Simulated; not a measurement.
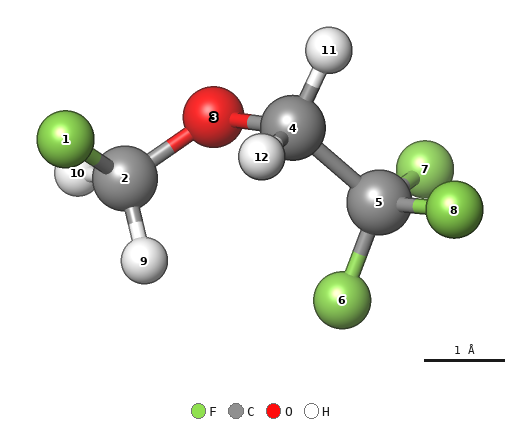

The input geometry (ball-and-stick view, seen at a tilt; atoms are numbered from 1 in the order of the input). Bond lengths as drawn: C–C 1.52 Å, C–F 1.33 to 1.38 Å, C–H 1.09 Å and C–O 1.37 to 1.40 Å.

## C3H4F4O: molecular dynamics

C3H4F4O, set up with RKS PBE, rpa/6-31G*.

The geometry comes from this level: PBE0-D4/def2-TZVP.

The input:
```yaml
crystal:
  periodic: [false, false, false]
  atoms:
    - {symbol: F, position_ang: [1.922352, -0.685582, 1.578390]}
    - {symbol: C, position_ang: [1.556374, 0.323613, 0.714845]}
    - {symbol: O, position_ang: [0.982209, -0.201184, -0.418760]}
    - {symbol: C, position_ang: [-0.309399, -0.723417, -0.250252]}
    - {symbol: C, position_ang: [-1.364184, 0.271683, -0.689857]}
    - {symbol: F, position_ang: [-1.320854, 1.397806, 0.035680]}
    - {symbol: F, position_ang: [-1.224301, 0.616689, -1.969007]}
    - {symbol: F, position_ang: [-2.581166, -0.263561, -0.537394]}
    - {symbol: H, position_ang: [0.875802, 0.980848, 1.265515]}
    - {symbol: H, position_ang: [2.459478, 0.846701, 0.399323]}
    - {symbol: H, position_ang: [-0.407464, -1.609362, -0.879743]}
    - {symbol: H, position_ang: [-0.511947, -1.009431, 0.785261]}
basis:
  gaussian: {orbitals: "6-31G*"}
hamiltonian: {xc: {name: PBE}}
correlation: {method: rpa}
md: {timestep: 2 fs, n_steps: 50, ensemble: nvt_langevin, temperature: 500, initial_velocities: maxwell_boltzmann, friction: 0.01, seed: 325}
```

Machine: 4 threads of AMD EPYC, 15 GiB of memory available, shared host.

Launch command:
```bash
dft run in.yaml --threads 4 --pin off --events-out ev --progress --plain --max-ram 11315MiB
```

The program's output:
```
Error: forces are implemented only for Hartree–Fock and Kohn–Sham states of molecules, for MP2, coupled cluster and FCI on these and for active spaces without a correction or with SC-NEVPT2: ask for no forces
```

What the run reported:

- outcome: refused by the program

The program refused the input: “forces are implemented only for Hartree–Fock and Kohn–Sham states of molecules, for MP2, coupled cluster and FCI on these and for active spaces without a correction or with SC-NEVPT2: ask for no forces”

The run behind this (12 atoms in its input) lasted 0.05 s of wall time on 4 threads of AMD EPYC 9R45. The machine was shared, so the time is rough. The program was a development build.
